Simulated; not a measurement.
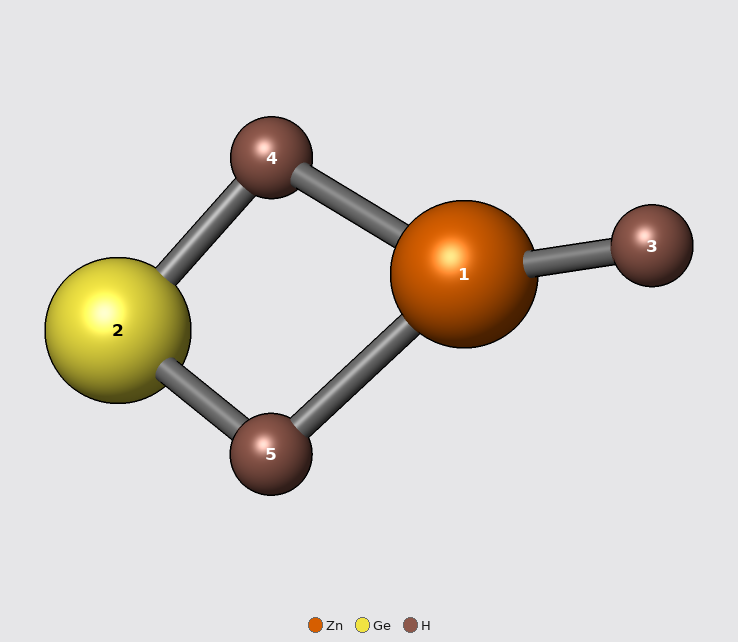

Numbered structure. The species has charge +1 and is a spin singlet. The computed structure is the end point of a PBE0-D4/def2-TZVP optimisation. No frequency run is at hand to confirm it as a minimum.

Give the bond lengths.

| bond | length (Å) |
| --- | --- |
| Zn1–H3 | 1.523 |
| Zn1–H4 | 1.921 |
| Zn1–H5 | 1.932 |
| Ge2–H4 | 1.678 |
| Ge2–H5 | 1.676 |

Cost: the PBE0-D4/def2-TZVP run behind this (5 atoms in its input) took 14 s of wall time on 2 threads of Arm Neoverse V1. The host was shared, and the program was a development build.
